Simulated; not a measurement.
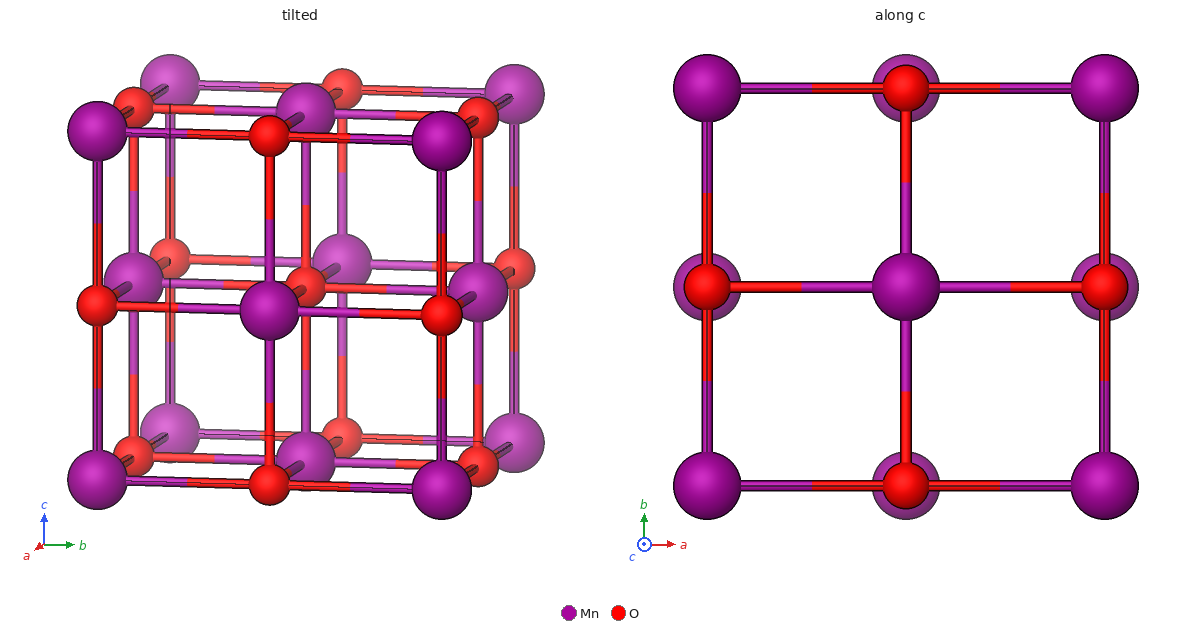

Shown here is a ball-and-stick view of the crystal, taken slightly off an axis and along the c axis. Atoms at the boundary of the conventional unit cell (the box) are drawn once for each face, edge or corner they touch. Cell: a = 4.42 Å, b = 4.42 Å, c = 4.42 Å, α = 90.00°, β = 90.00°, γ = 90.00°.

It goes back to a generated cell, made by putting these elements into a known structure type (the compound may or may not exist in this form). The atoms were relaxed in a fixed cell with DFT, PAW plane waves, PBE+U.

What can be read from this drawing?

Its composition is MnO. The lattice is face-centred cubic and the space group Fm-3m (No. 225). It belongs to the family called rock salt (NaCl type). With Z = 4, the cell contains 4 Mn, 4 O. Around each Mn lie six O in an octahedral arrangement at about 2.2 Å. Around each O lie six Mn in an octahedral arrangement at about 2.2 Å. The bonds build a three-dimensional framework.

The numbers come from an electronic-structure code, DFT, PAW plane waves, PBE+U, using wavefunction cutoff 420 eV, k-points about 0.34 Å⁻¹ apart, Fermi-Dirac smearing of 0.032 eV, U_eff = 3.86 eV on Mn d, collinear spins.

Which atoms carry magnetic moments in this run, and how do they order?

The state reached is antiferromagnetic. Sizes: Mn 4.2 μB; net moment 0.0 μB in the run's cell of 4 atoms.

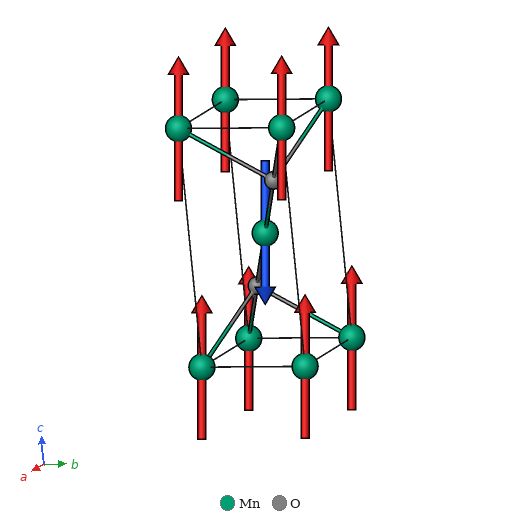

Site moments above 0.25 μB as arrows, small induced ones on non-metal atoms left out (red along the largest or up, blue against, purple across). The run's cell of 4 atoms is drawn in a reduced setting, so axes and origin can differ from the first picture.

Is it a metal or an insulator at this level of theory?

A semiconductor at this level, with a gap of 1.84 eV on the k-mesh.

How are the electrons shared out in a Bader analysis?

Mn +1.44 e; O -1.44 e.

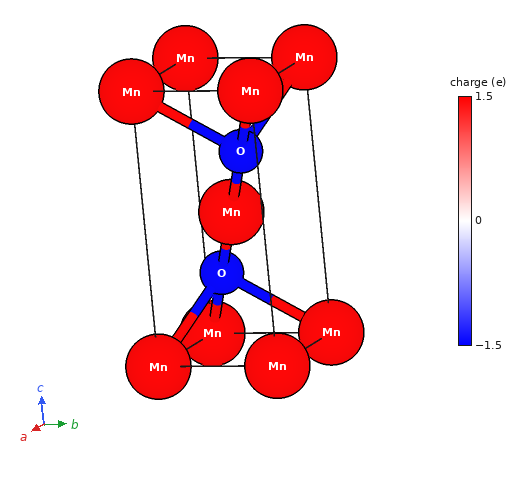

The atoms coloured by those charges. The run's cell of 4 atoms is drawn in a reduced setting, so axes and origin can differ from the first picture.

Is this the optimised geometry for these settings?

No. All forces vanish to within 0.01 eV/Å. The pressure is 9.2 GPa, so the cell would expand.

The run behind this (4 atoms in its input) took 13 s of wall time on 2 threads of Intel Xeon Platinum 8488C (Sapphire Rapids), with a peak memory of 0.53 GiB. The command was `dft run input.yaml --threads 2 --pin off --max-ram 4096MiB --backend cpu --events-out ev --progress --plain --runs-dir out`. The host was shared, so the time is rough. The program was a development build.
